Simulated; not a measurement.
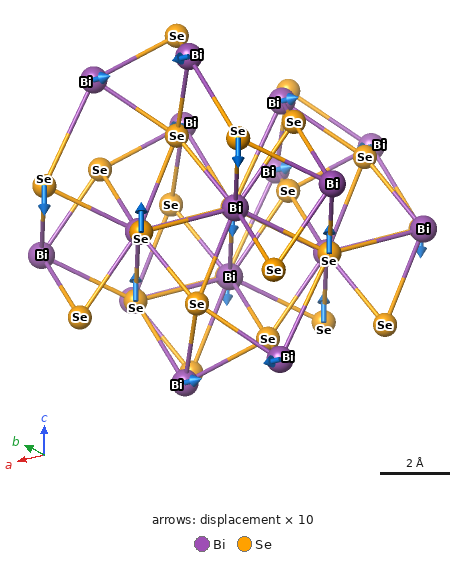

A relaxation of crystalline Bi2Se3 (built on the K2P3-69 type type). The starting structure is drawn; blue arrows show the displacements (the part carried along by the change of the cell is left out), 10 times their true length.

A ball-and-stick model of the atoms within 5.8 Å of the atom that moves most (axes of the conventional cell (4 times the calculation's cell)), seen from a free direction. Lengths and directions refer to the drawn axes.

The calculation used DFT, r2SCAN+rVV10, plane waves, PAW.

Input
```yaml
crystal:
  lattice:
    - [0.0, 3.4570796159, 8.0179936787]
    - [4.6128224774, 0.0, 8.0179936787]
    - [4.6128224774, 3.4570796159, 0.0]
  atoms:
    - { symbol: Bi, position: [0.75, 0.75, 0.75] }
    - { symbol: Bi, position: [0.25, 0.25, 0.25] }
    - { symbol: Bi, position: [0.2549068023, 0.7450931977, 0.2549068023] }
    - { symbol: Bi, position: [0.7450931977, 0.2549068023, 0.7450931977] }
    - { symbol: Se, position: [0.2084751983, 0.5977624653, 0.7915248017] }
    - { symbol: Se, position: [0.4022375347, 0.7915248017, 0.5977624653] }
    - { symbol: Se, position: [0.7915248017, 0.4022375347, 0.2084751983] }
    - { symbol: Se, position: [0.5977624653, 0.2084751983, 0.4022375347] }
    - { symbol: Se, position: [0.817878494, 0.817878494, 0.182121506] }
    - { symbol: Se, position: [0.182121506, 0.182121506, 0.817878494] }
kpoints:
  mp_grid: { grid: [4, 4, 4] }
hamiltonian:
  xc: r2scan
  dispersion: rvv10
scf:
  occupations: { method: fermi_dirac, width: 0.03 }
relax:
  f_tol: 0.01
  cell: {}
  max_steps: 120
output:
  write_density: true
  write_potential: true
  elf: true
  volumetric_format: npy
```

Launched with:
```bash
dft run input.yaml --threads 4 --pin off --max-ram 4608MiB --backend cpu --events-out ev --progress --plain --runs-dir out
```

**Describe the change and its energy.**

Over 6 accepted moves (8 points after the start) the energy falls by 58.9 meV per cell of the calculation. Largest force component: 0.24 eV/Å at the start, 0.0018 eV/Å at the end. Pressure: 1.24 GPa at the start and −0.01 GPa at the end. The line search rejected the trial step at point 6 of the run. At 1 point the geometry stayed and the basis and grid were re-selected for the new cell (energy shift of 0.9 meV per cell of the calculation at most each time). The largest moves relative to the cell, 0.094 Å, are those of Se9 and Se10. Se9 goes along −c. Largest moves by element: Se 0.094 Å, Bi 0.061 Å. The drawn cell changes as follows: a 6.914 → 6.961 Å (+0.7 %), b 9.226 → 9.239 Å (+0.1 %), c 16.036 → 16.349 Å (+1.9 %); the volume changes by +2.8 %. Some distances before and after: Bi3–Se10 3.411 → 3.578 Å, Bi1–Se5 3.046 → 3.093 Å, Bi1–Se10 3.081 → 3.065 Å, Bi3–Se5 2.917 → 2.903 Å. Among the angles between lasting bonds that change: Bi1–Se10–Bi1 138.6° → 141.3°. The space group stays Fmmm (No. 69).

Run time: the r2SCAN+rVV10 relaxation behind this (10 atoms in its input) took 4.8 min (wall time) on 4 threads of Arm Neoverse V1, with a peak memory of 2.3 GiB. The host was shared with other jobs. The program was a development build.
